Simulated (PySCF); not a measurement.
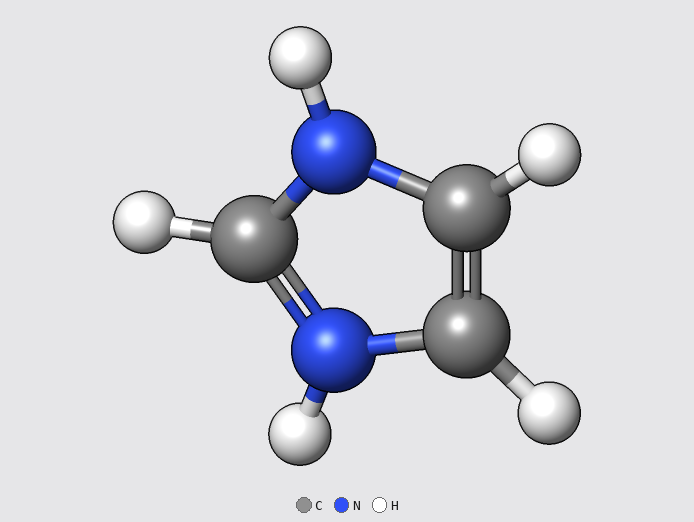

State: charge +1, singlet. Computed geometry: PBE0-D3(BJ)/def2-SVP optimisation. No frequency run is at hand to confirm it as a minimum.

Draw it as a skeletal formula.

SMILES: c1c[nH+]c[nH]1

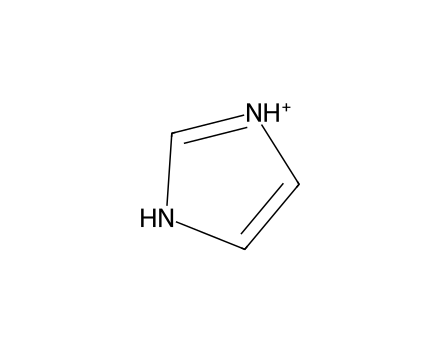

The PBE0-D3(BJ)/def2-SVP geometry optimisation behind this (10 atoms in its input) took 24 s (wall time) on one thread (processor not recorded).
